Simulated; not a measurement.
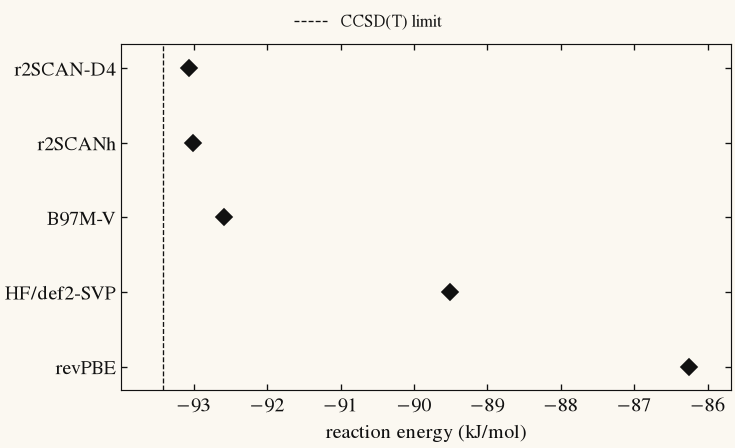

Electronic reaction energy of CH₆FNSi (N[SiH2]CF) + AlH₃S ([AlH2][SH]) → AlSiNH₆S (N[SiH2][S][AlH2]) + CH₃F (CF) (SMILES in brackets) at several levels (functionals in def2-TZVPP unless a basis is named), isolated molecules at PBE0-D4 triple-zeta geometries, minima by their frequencies, no zero-point or thermal terms. The line is frozen-core CCSD(T) at the basis limit (MP2 extrapolated from triple and quadruple zeta, plus CCSD(T) less MP2 in a smaller set). No dispersion term is added to r2SCANh and revPBE. The distance of HF/def2-SVP to the limit includes basis error.

### Which level comes closest to the line (CCSD(T) limit), and which misses most?

Closest r2SCAN-D4 (−93.1 kJ/mol), against −93.4 kJ/mol; farthest revPBE (−86.3 kJ/mol).

### What do zero-point energy and temperature add?

Zero-point change 9.3 kJ/mol; at 298.15 K and 1 bar the CCSD(T) limit plus thermal terms gives an enthalpy of reaction of −83.5 and a free energy of −80.1 kJ/mol (harmonic PBE0-D4 modes, ideal gas).

Note: one conformer of each flexible molecule.
